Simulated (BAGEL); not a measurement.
# AlH2ClO (SMILES [OH][AlH][Cl]): HF/STO-3G (density fitting with qzvpp-jkfit)

Aim: the electronic atomisation energy of AlH2ClO at HF/STO-3G (density fitting with qzvpp-jkfit), from 5 runs. 

The results are computed with BAGEL 1.2.2.

17 further runs of the same task are left out: 4 that didn't finish, 13 set aside as unsound or not needed.

### 1 Starting point

The species is AlH2ClO (5 atoms), meant as a singlet with charge 0. As SMILES, `[OH][AlH][Cl]`. The shape is that of a PBE0-D4/def2-TZVP optimisation. This is one conformer, not always the lowest.

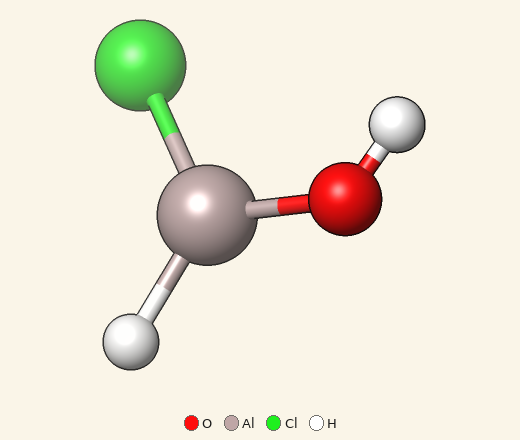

Viewed from a chosen angle; oxygen red, aluminium light grey, chlorine green, hydrogen white.

### 2 A single-point energy at HF/STO-3G (density fitting with qzvpp-jkfit)

Contents of calc.json:

```json
{ "bagel": [

{
  "title": "molecule",
  "basis": "sto-3g",
  "df_basis": "qzvpp-jkfit",
  "angstrom": true,
  "geometry": [
    { "atom": "O", "xyz": [      -1.110100,       0.370900,      -0.514400 ] },
    { "atom": "Al", "xyz": [       0.431000,       0.184900,       0.137500 ] },
    { "atom": "Cl", "xyz": [       1.114900,      -1.725400,       0.662800 ] },
    { "atom": "H", "xyz": [      -1.719500,      -0.349100,      -0.669500 ] },
    { "atom": "H", "xyz": [       1.333500,       1.445000,       0.342200 ] }
  ]
},

{
  "title": "hf"
},

{
  "title": "print",
  "file": "orbitals.molden",
  "orbitals": true
}

]}
```

Command:

```
$ BAGEL_NUM_THREADS=1 BAGEL calc.json > calc.out
```

Standard output:

```text
* using 1 threads per process

  ===============================================================
  ===============================================================

  *** Geometry ***

  { "atom" : "O", "xyz" : [     -2.097785,      0.700899,     -0.972075 ] },
  { "atom" : "Al", "xyz" : [      0.814472,      0.349410,      0.259837 ] },
  { "atom" : "Cl", "xyz" : [      2.106856,     -3.260533,      1.252510 ] },
  { "atom" : "H", "xyz" : [     -3.249384,     -0.659703,     -1.265172 ] },
  { "atom" : "H", "xyz" : [      2.519950,      2.730654,      0.646664 ] },

  Number of auxiliary basis functions:      369

  Since a DF basis is specified, we compute 2- and 3-index integrals:
    o Being stored without compression. Storage requirement is 0.002 GB

  Number of basis functions:       25
  Number of electrons      :       40

    * METHOD: MOLECULE                             0.09

  *** RHF ***

  === Nuclear Repulsion ===
   129.3015907697

      * DIIS with orbital gradients will be used.

  === RHF iteration (sto-3g) ===
      0       -768.63461545          0.01913478           0.01
      1       -768.71198968          0.00560387           0.01
      2       -768.71818669          0.00096208           0.01
      3       -768.71847143          0.00010552           0.01
      4       -768.71847532          0.00001783           0.01
      5       -768.71847544          0.00000428           0.01
      6       -768.71847545          0.00000059           0.01
      7       -768.71847545          0.00000012           0.01
      8       -768.71847545          0.00000003           0.01
      9       -768.71847545          0.00000000           0.01
    * SCF iteration converged.

    * Permanent dipole moment:
           (    0.393649,    -0.626685,     0.240977) a.u.

    * METHOD: HF                                   0.16

    * METHOD: PRINT                                0.00

  ===============================================================
```

It took 0.38 s on 1 thread of Arm Neoverse V1, shared host.

### 3 The Al atom at the same level

Contents of input.json:

```json
{ "bagel": [

{
  "title": "molecule",
  "basis": "sto-3g",
  "df_basis": "qzvpp-jkfit",
  "angstrom": true,
  "geometry": [
    { "atom": "Al", "xyz": [    0.000000,    0.000000,    0.000000 ] }
  ]
},
{
  "title": "uhf",
  "nopen": 1
},
{
  "title": "print",
  "file": "orbitals.molden",
  "orbitals": true
}

]}
```

Run the same way, it converges to -238.85861 Eh (log not shown).

### 4 The Cl atom

Contents of input.json:

```json
{ "bagel": [

{
  "title": "molecule",
  "basis": "sto-3g",
  "df_basis": "qzvpp-jkfit",
  "angstrom": "true",
  "geometry": [
    { "atom": "Cl", "xyz": [    0.000000,    0.000000,    0.000000 ] }
  ]
},
{ "title": "uhf", "nopen": 1 },
{ "title": "print", "file": "orbitals.molden", "orbitals": "true" }

]}
```

Run the same way, it converges to -454.54245 Eh (log not shown).

### 5 The H atom

Contents of job.json:

```json
{ "bagel": [

{
  "title": "molecule",
  "basis": "sto-3g",
  "df_basis": "qzvpp-jkfit",
  "angstrom": "true",
  "geometry": [
    { "atom": "H", "xyz": [       0.000000,       0.000000,       0.000000 ] }
  ]
},

{
  "title": "uhf",
  "nopen": 1
},

{
  "title": "print",
  "file": "orbitals.molden",
  "orbitals": "true"
}

]}
```

Run the same way, it converges to -0.46658 Eh (log not shown).

### 6 The O atom

Contents of calc.json:

```json
{ "bagel": [

{
  "title": "molecule",
  "basis": "sto-3g",
  "df_basis": "qzvpp-jkfit",
  "angstrom": true,
  "geometry": [
    { "atom": "O", "xyz": [    0.000000,    0.000000,    0.000000 ] }
  ]
},
{ "title": "uhf", "nopen": 2 },
{ "title": "print", "file": "orbitals.molden", "orbitals": true }

]}
```

Run the same way, it converges to -73.80422 Eh (log not shown).

### 7 Results

At HF/STO-3G (density fitting with qzvpp-jkfit):

| quantity | value |
| --- | --- |
| molecule: total energy | -768.71848 Eh |
| molecule: dipole moment | 1.98 D |
| molecule: HOMO energy | -9.56 eV |
| molecule: LUMO energy | 8.56 eV |
| molecule: HOMO–LUMO gap | 18.12 eV |
| Al atom: total energy | -238.85861 Eh |
| Al atom: dipole moment | 0.00 D |
| Al atom: ⟨S²⟩ | 0.750 |
| Cl atom: total energy | -454.54245 Eh |
| Cl atom: dipole moment | 0.00 D |
| Cl atom: ⟨S²⟩ | 0.750 |
| H atom: total energy | -0.46658 Eh |
| H atom: dipole moment | 0.00 D |
| H atom: ⟨S²⟩ | 0.750 |
| O atom: total energy | -73.80422 Eh |
| O atom: dipole moment | 0.00 D |
| O atom: ⟨S²⟩ | 2.000 |
| electronic atomisation energy | 15.783 eV |

**Reading.** Taking the molecule apart into free atoms costs 15.78 eV (1523 kJ/mol), before zero-point energy and without spin-orbit coupling. Hartree–Fock lacks the correlation of the bonding pairs, which as a rule makes this value much too low; in minimal bases other errors can mask that. In a minimal basis such a difference can be off by several eV, whatever the method.
